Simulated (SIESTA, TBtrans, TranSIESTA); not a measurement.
# 1 layer of KF(001) between Na(100) leads: electron transport, first of a series

Aim: the trend of the conductance over a series that starts from 1 layer of KF(001) between Na(100) leads. The current runs along the third cell vector; the first and last atoms are layers of the leads.

Calculated with SIESTA 5.4.2, TranSIESTA 5.4.2 and TBtrans 5.4.2; PBE, numerical atomic orbitals (DZP), PseudoDojo norm-conserving files converted to PSML; Green functions with half-infinite leads, in the first sound run; inputs show where later runs differ.

## 1. Starting point

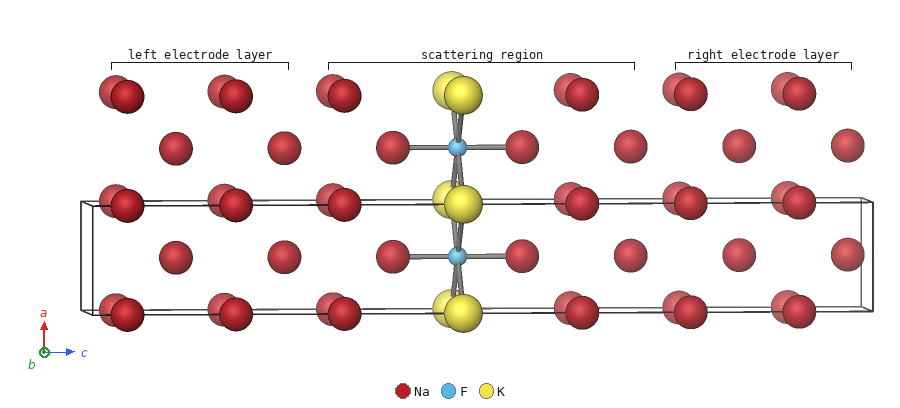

The starting structure, seen from the side, with the c axis across the page (sodium red, fluorine blue, potassium yellow). 2×1×1 cells are drawn. Some periodic images of atoms are drawn too.

The cell holds 15 atoms: 13 Na, 1 F and 1 K. Its edges and angles: a = 4.200 Å, b = 4.200 Å, c = 30.200 Å, α = 90.0°, β = 90.0°, γ = 90.0°. Regions: left electrode layer, 4 atoms (4 Na); scattering region, 7 atoms (5 Na, 1 F and 1 K); right electrode layer, 4 atoms (4 Na). The structure's axis is c.

Structure file:

```cif
data_structure
_symmetry_space_group_name_H-M 'P 1'
_symmetry_Int_Tables_number 1
_cell_length_a 4.2000
_cell_length_b 4.2000
_cell_length_c 30.2000
_cell_angle_alpha 90.000
_cell_angle_beta 90.000
_cell_angle_gamma 90.000
_cell_volume 532.73
loop_
_atom_site_label
_atom_site_type_symbol
_atom_site_fract_x
_atom_site_fract_y
_atom_site_fract_z
_atom_site_occupancy
Na1 Na 0.00000 0.00000 0.03477 1
Na2 Na 0.50000 0.50000 0.10430 1
Na3 Na 0.00000 0.00000 0.17384 1
Na4 Na 0.50000 0.50000 0.24338 1
Na5 Na 0.00000 0.00000 0.31291 1
Na6 Na 0.50000 0.50000 0.38245 1
F7 F 0.50000 0.50000 0.46523 1
K8 K 0.00000 0.00000 0.46523 1
Na9 Na 0.50000 0.50000 0.54801 1
Na10 Na 0.00000 0.00000 0.61755 1
Na11 Na 0.50000 0.50000 0.68709 1
Na12 Na 0.00000 0.00000 0.75662 1
Na13 Na 0.50000 0.50000 0.82616 1
Na14 Na 0.00000 0.00000 0.89570 1
Na15 Na 0.50000 0.50000 0.96523 1
```

## 2. One principal layer of the lead

First the electrode alone: a periodic run of one principal layer, saved for the self-energies. Its Fermi level is the reference for all that follows.

Contents of ELEC.fdf:

```
SystemLabel ELEC
NumberOfAtoms 4
NumberOfSpecies 3
%block ChemicalSpeciesLabel
  1 11 Na
  2 9 F
  3 19 K
%endblock ChemicalSpeciesLabel
LatticeConstant 1.0 Ang
%block LatticeVectors
  4.200000 0.000000 0.000000
  0.000000 4.200000 0.000000
  0.000000 0.000000 8.400000
%endblock LatticeVectors
AtomicCoordinatesFormat Ang
%block AtomicCoordinatesAndAtomicSpecies
  0.000000 0.000000 1.050000 1
  2.100000 2.100000 3.150000 1
  0.000000 0.000000 5.250000 1
  2.100000 2.100000 7.350000 1
%endblock AtomicCoordinatesAndAtomicSpecies
XC.Functional GGA
XC.Authors PBE
PAO.BasisSize DZP
PAO.EnergyShift 0.01 Ry
PAO.SplitNorm 0.15
Mesh.Cutoff 300 Ry
ElectronicTemperature 300 K
Spin non-polarized
MaxSCFIterations 200
SCF.MustConverge true
SCF.DM.Tolerance 0.0001
SCF.H.Tolerance 0.001 eV
SCF.Mixer.Method Pulay
SCF.Mixer.Weight 0.05
SCF.Mixer.History 10
WriteMullikenPop 1
%block kgrid.MonkhorstPack
  6 0 0 0.0
  0 6 0 0.0
  0 0 12 0.0
%endblock kgrid.MonkhorstPack
Diag.ParallelOverK true
TS.HS.Save true
TS.DE.Save true
```

Command:

```
> OMP_NUM_THREADS=1 mpirun -n 4 siesta ELEC.fdf > s0.lead.out
```

Log:

```text
[set-up: chosen lines alone; mixer, timer, moment and ruler lines and repeats of a warning are left out throughout]
                           *  WELCOME TO SIESTA  *
reinit: Reading from file ELEC.fdf
reinit: System Label: ELEC
Semicore shell(s) with  8 electrons included in the valence for Na
Semicore shell(s) with  8 electrons included in the valence for K
%block PAO.Basis                 # Define Basis set
# WARNING: This information might be incomplete!
Na                    4                    # Species label, number of l-shells
 n=2   0   1                         # n, l, Nzeta
   2.609
   1.000
 n=3   0   2                         # n, l, Nzeta
   8.808      6.635
   1.000      1.000
 n=2   1   1                         # n, l, Nzeta
   3.003
   1.000
 n=3   1   1                         # n, l, Nzeta
   8.808
   1.000
F                     2                    # Species label, number of l-shells
 n=2   0   2                         # n, l, Nzeta
   3.215      2.050
   1.000      1.000
 n=2   1   2 P   1                   # n, l, Nzeta, Polarization, NzetaPol
   3.929      2.489
   1.000      1.000
K                     4                    # Species label, number of l-shells
 n=3   0   1                         # n, l, Nzeta
   3.476
   1.000
 n=4   0   2                         # n, l, Nzeta
  10.012      7.726
   1.000      1.000
 n=3   1   1                         # n, l, Nzeta
   4.065
   1.000
 n=4   1   1                         # n, l, Nzeta
  10.012
   1.000
%endblock PAO.Basis
siesta: System type = bulk
initatomlists: Number of atoms, orbitals, and projectors:      4    36    32
redata: Spin configuration                          = none
redata: Mesh Cutoff                                 =   300.0000 Ry
redata: Max. number of SCF Iter                     =      200
Total number of electrons:    36.000000
siesta: k-grid: Number of k-points = 240
Attempting to read DM from file... Failed...
InitMesh: MESH = 48 x 48 x 90 = 207360
InitMesh: Mesh cutoff (required, used) =   300.000   317.270 Ry
[...]
iscf     Eharris(eV)        E_KS(eV)     FreeEng(eV)     dDmax    Ef(eV) dHmax(eV)
   scf:    1    -4973.527368    -4972.936171    -4972.940060  0.516021 -3.131118  2.256801
   scf:    2    -4972.955345    -4972.945782    -4972.949670  0.003438 -3.136798  2.122472
   scf:    3    -4973.076356    -4973.016328    -4973.020191  0.051771 -3.224904  0.020472
   scf:    4    -4973.013984    -4973.015243    -4973.019104  0.006917 -3.240464  0.271892
   scf:    5    -4973.017264    -4973.016332    -4973.020196  0.006390 -3.230951  0.001080
mix: Pulay -- inversion failed, > SVD [rank/size] 2 / 4
   scf:    6    -4973.016332    -4973.016332    -4973.020196  0.000025 -3.230915  0.000013
SCF Convergence by DM+H criterion
max |DM_out - DM_in|         :     0.0000253303
max |H_out - H_in|      (eV) :     0.0000133118
SCF cycle converged after 6 iterations
[...]
siesta: E_KS(eV) =            -4973.0163
[...]
Max    0.059264    constrained
[...]
siesta: Final energy (eV):
siesta:  Band Struct. =   -1141.800283
siesta:       Kinetic =    3028.191875
siesta:       Hartree =    2211.904752
siesta:         Edftu =       0.000000
siesta:       Eso     =       0.000000
siesta:    Ext. field =       0.000000
siesta:         Exch. =    -706.316327
siesta:         Corr. =     -40.372145
siesta:     Bulk bias =       0.000000
siesta:   Exch.-corr. =    -746.688472
siesta:  Ion-electron =   -7624.944816
siesta:       Ion-ion =   -1841.479672
siesta:       Ekinion =       0.000000
siesta: D3 dispersion =       0.000000
siesta:         Total =   -4973.016332
siesta:         Fermi =      -3.230915
siesta: Atomic forces (eV/Ang):
siesta:      1   -0.000000   -0.000000   -0.059264
siesta:      2    0.000000    0.000000    0.059264
siesta:      3    0.000000    0.000000   -0.059264
siesta:      4   -0.000000    0.000000    0.059264
siesta: ----------------------------------------
siesta:    Tot    0.000000   -0.000000   -0.000000
[...]
WARNING: BASIS_ENTHALPY and BASIS_HARRIS_ENTHALPY files are deprecated. They will be removed in future releases.
[...]
Mulliken Atomic Populations:
Atom #   charge [q] valence [e]  Species
     1    -0.000000    9.000000  Na
     2    -0.000000    9.000000  Na
     3     0.000000    9.000000  Na
     4     0.000000    9.000000  Na
--------------------
 Total     0.000000
[...]
Job completed
Job completed
```

Wall time 3.4 s (4 MPI ranks of Arm Neoverse V2, shared host); peak memory 0.75 GiB.

This step gave:

```
free energy                                    : -4973.0202 eV
Fermi energy                                   : -3.231 eV
orbitals                                       : 36
largest coupling past the next principal layer : 0 eV
```

SIESTA lists orbital radii in bohr. The longest on the lead's atoms, 8.81 bohr, is 4.66 Å, so two such orbitals overlap up to 9.32 Å; the nearest atoms of layers two apart are 10.91 Å apart. The projectors of the pseudopotentials let the Hamiltonian reach a little farther than the overlap.

A principal layer may touch only the next one. The stored Hamiltonian has no element past the next layer.

(Part 1 of 5 ends here.)

[Logs are printed without paths, hosts, clocks, repeated set-up lines and the standing remarks that a program may print on its own settings, such as how far it seeks lower states.]

[Hosts, paths, dates, database ids (printed as entryN), source tags and the programs' standing remarks are cut or masked in the printed files.]

[The hand estimate by Mott's formula is printed only where it lies within 25 % of the full integral.]
